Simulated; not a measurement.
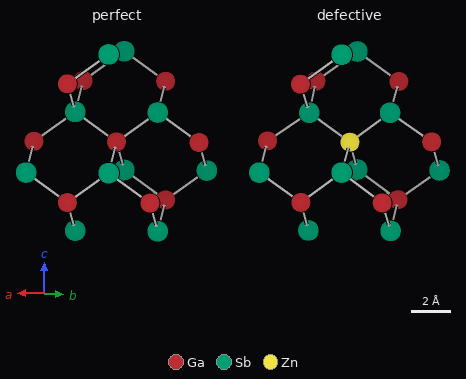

Left: perfect GaSb. Right: the same region with one point defect, after relaxing the atoms in a supercell of 64 sites. Style: ball-and-stick. Shown: the atoms within 6.0 Å of one point, in a slice 5.0 Å thick across the line of sight, from a free direction.

All numbers below come from an electronic-structure code, DFT, PBEsol, PAW, plane waves. (plane-wave cutoff 420 eV; k-point mesh 1 × 1 × 1; mesh shifted by (0.25, 0.25, 0.25); no spin polarisation) Fermi-Dirac smearing of 0.01 eV. A uniform background neutralises the charged cell. The axes drawn are those of the host's conventional cell.

What kind of defect was made?

A gallium atom is replaced by zinc.

The charge state of the cell is −1.

What does the relaxation do around it?

In the host the Ga atom has 4 Sb at 2.65 Å; the Zn atom ends with 4 Sb at 2.60 Å. Of the host's atoms, an antimony atom moves furthest from its site, by 0.07 Å.

Limits of the set-up: the cell is charged, on a uniform background, and energies carry no finite-size correction.

Run time: the PBEsol relaxation behind this (64 atoms in its input) took 10 s (wall time) on one NVIDIA GB300 GPU, with 8 threads of Arm Neoverse V2. The machine was shared, so the time is rough. The program was a development build.
